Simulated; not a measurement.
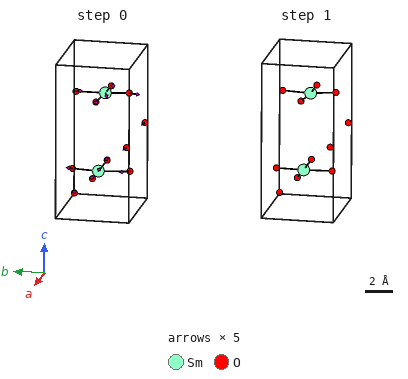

The structure of a crystal of SmO₅ (a generated structure, set up in P1) (coarse preliminary run) before (left) and after (right) a relaxation, at one scale. The purple arrows give the displacements (the part carried along by the change of the cell is left out), magnified 5 times.

Style: ball-and-stick. Shown: the cell of the calculation, from a free direction.

The calculation used an electronic-structure code, DFT PBE, scalar-relativistic, plane waves, PAW; 4f electrons in the core of a trivalent norm-conserving potential. (plane-wave cutoff 690 eV; k-point mesh 4 × 4 × 2; occupations gaussian; smearing width 0.2 eV; no spin polarisation; cell and atoms relaxed; force threshold 0.025 eV/Å; at most 60 steps)

Question: Describe what moved and what it gained.

Answer: The run was cut off at its time limit before the relaxation converged, so the last structure is only a point on the way. An O atom moves most relative to the cell: 0.18 Å along [2 3 0]. By element the largest moves are O 0.18 Å, Sm 0.10 Å. The volume changes by −3.4 %, with a 5.729 → 5.602 Å (−2.2 %), b 5.683 → 5.584 Å (−1.7 %), c 12.221 → 12.292 Å (+0.6 %). Among the contacts that change: O–Sm 2.418 → 2.191 Å, O–Sm 2.265 → 2.149 Å, O–Sm 1.978 → 2.075 Å, O–Sm 2.048 → 2.142 Å. Among the angles between lasting bonds that change: O–Sm–O 167.5° → 172.7°, Sm–O–O 172.9° → 177.4°, Sm–O–O 169.1° → 173.6°. The space group stays P1 (No. 1). After 1 geometry step the energy has fallen by 108 meV per atom. Largest force component: 6.1 eV/Å at the start, 3.9 eV/Å at the end. The pressure goes from 0.53 to 0.52 GPa.

Limits of the set-up: layers or molecules are held without a dispersion correction, so their spacing is unreliable.

Run time: the PBE cell relaxation behind this (12 atoms in its input) was stopped at its time limit after 9 min of wall time on one thread of Arm Neoverse V1, with a peak memory of 1 GiB. The command was `dft run input.yaml --threads 1 --pin off --max-ram 2560MiB --backend cpu --events-out ev --progress --plain --runs-dir out`. The host was shared, and the program was a development build.
